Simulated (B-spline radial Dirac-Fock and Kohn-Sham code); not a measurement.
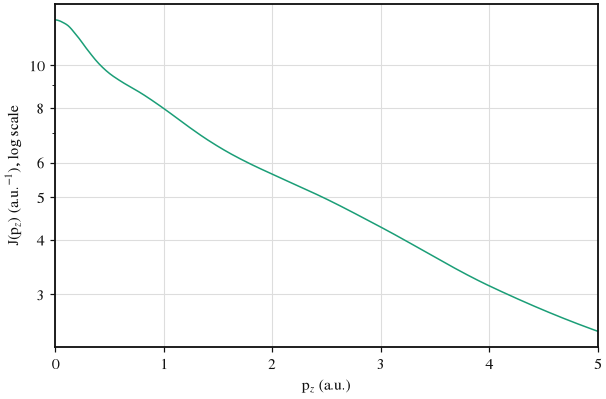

The total Compton profile J(pz). System: curium in charge state +1 (Cm⁺) in the configuration [Rn] 5f7 7s2. Method: the impulse approximation on the Dirac–Fock momentum density (average of configuration) (computed with a radial B-spline solver).

J(0) = 12.7 a.u.⁻¹; the profile falls to half at pz ≈ 1.6 a.u. and is 5.64 at 2 a.u. and 3.14 at 4 a.u. Its area over all pz is the number of electrons, 95.
